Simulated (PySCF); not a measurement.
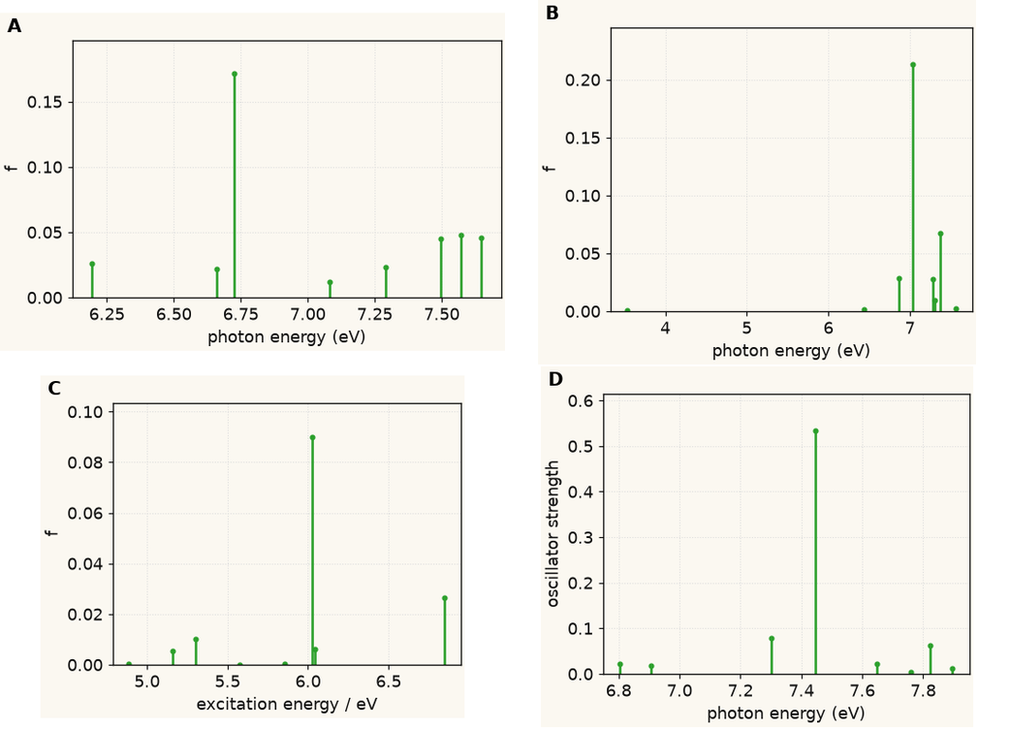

Vertical TDDFT excitations, CAM-B3LYP/def2-SVPD, PySCF, at a GFN2-xTB geometry (no frequency check), gas phase. Each panel shows the lowest singlet states that were computed.

Pair each panel with its molecule.
1. C₄H₉BrSi, SMILES C=CCC[SiH2]Br
2. C₅H₉BrSi, SMILES C[C@@H]1CC=C[Si@H]1Br
3. C₆H₇Al, SMILES [AlH2][C@]12C=C[C@H]1C=C2, singlet
4. C₃H₁₀OSi₂, SMILES C[SiH2]CC(=O)[SiH3]

A: 2 (S1 at 6.19 eV, brightest at 6.72 eV)
B: 4 (S1 at 3.53 eV, brightest at 7.03 eV)
C: 3 (S1 at 4.89 eV, brightest at 6.03 eV)
D: 1 (S1 at 6.80 eV, brightest at 7.45 eV)

Limits of at least one run: core orbitals are frozen in the response; one conformer of a flexible molecule; spin-orbit coupling is left out, and with Br it can shift these levels and split any degenerate set; the tight-binding geometry is rougher than a DFT one and adds to the error.

Timing: 4 timed runs behind this (TDDFT CAM-B3LYP/def2-SVPD; inputs of 14 to 16 atoms) took 61 s to 2 min of wall time each, on one thread of Arm Neoverse N1. The hosts were shared with other jobs, which can slow a run.
